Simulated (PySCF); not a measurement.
# C₅H₁₁FO₃Si: what the fields show

```xyz
21

C    -3.1862    0.2629   -1.1244
C    -2.8954   -0.1227    0.3183
O    -1.5960    0.2225    0.7012
Si   -0.2319   -0.5253    0.3045
O    -0.0075   -0.4560   -1.3093
O     0.7903    0.3679    1.1985
C     2.1372    0.5335    1.1504
C     2.8307    1.0077   -0.1026
C     3.0639   -0.3825    0.4016
F     2.5399   -1.4165   -0.3217
H    -3.0681    1.3358   -1.2504
H    -2.4828   -0.2412   -1.7804
H    -4.2014   -0.0197   -1.3902
H    -3.0428   -1.2010    0.4517
H    -3.5713    0.4076    0.9980
H    -0.1946   -1.9187    0.7390
H     0.7451   -0.8963   -1.6980
H     2.5132    0.9058    2.0999
H     2.2049    1.1045   -0.9756
H     3.6305    1.7276   -0.0355
H     4.0134   -0.6790    0.8287
```

Geometry: GFN2-xTB.

The calculation used PBE0/pcSseg-1, SCF density, gas phase, non-relativistic (PySCF 2.14.0).

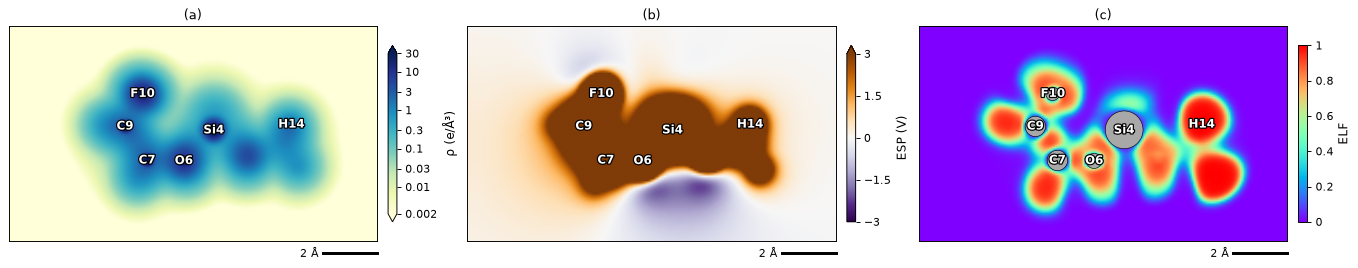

Figure 1. (a) electron density; (b) electrostatic potential; (c) ELF on the plane of atoms C7, C9 and F10. Grey discs cover the atomic cores in the ELF map.

Question: Describe what can be read from this map.

Answer: The plane passes through Si, O, C, F and H nuclei. C–O (1.36 Å): ρ at the midpoint is about 2.2 e/Å³, with its minimum of 1.9 e/Å³ about 0.5 Å from C; the ELF peaks at about 0.90 between the atoms (a polar covalent bond). C–F (1.37 Å): ρ is about 2.1 e/Å³ halfway, with its minimum of 1.6 e/Å³ about 0.5 Å from C; the ELF peaks at about 0.85 between the atoms: a polar covalent bond. C–C (1.50 Å): ρ is about 1.7 e/Å³ halfway; the ELF peaks at about 0.90 between the atoms: a shared electron pair. Si–O (1.63 Å): the density is about 1.2 e/Å³ at the midpoint; the ELF peaks at about 0.85 between the atoms; a short, strongly polar bond. The ELF also peaks beside O6, O3 and F10, away from the bonds: lone-pair regions. In this plane, outside the dense part of the molecule, the potential is most negative (−2.2 V) near O3, which lies off the plane.

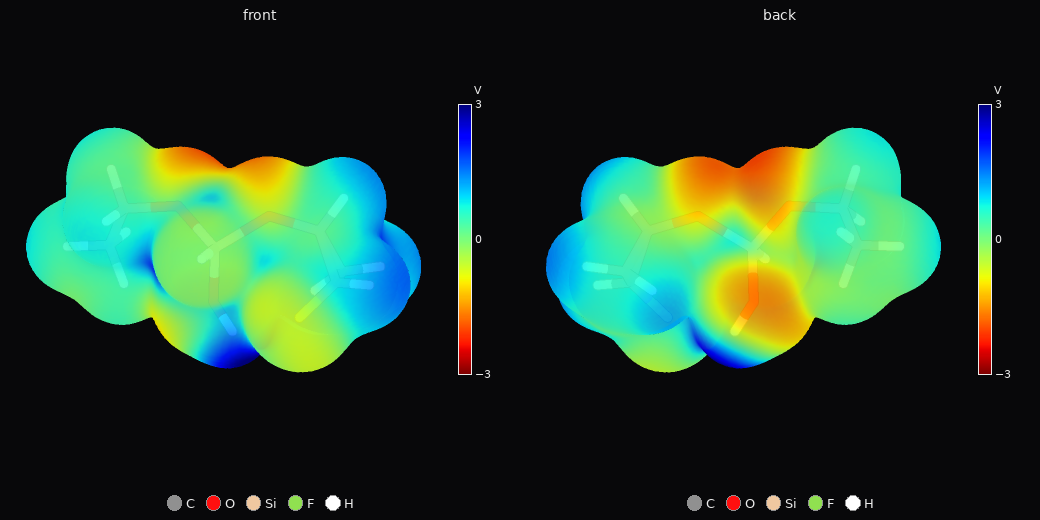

Figure 2. The molecular electrostatic potential painted on the density surface at 0.004 e/bohr³, seen from the front and from behind; red is negative and blue positive.

Question: Which sites attract a positive test charge, and which a negative one?

Answer: A positive charge is drawn to the negative regions and a negative charge to the positive ones. The most negative region (about −2.0 V) lies over O3, the most positive (about +2.8 V) over H17. O3 is a likely acceptor of a hydrogen bond.

The PBE0/pcSseg-1 NMR shielding run behind this (21 atoms in its input) needed 1.9 min (wall time) on one thread of Arm Neoverse N1, with a peak memory of 1.1 GiB. The host was shared with other jobs, which can slow a run.
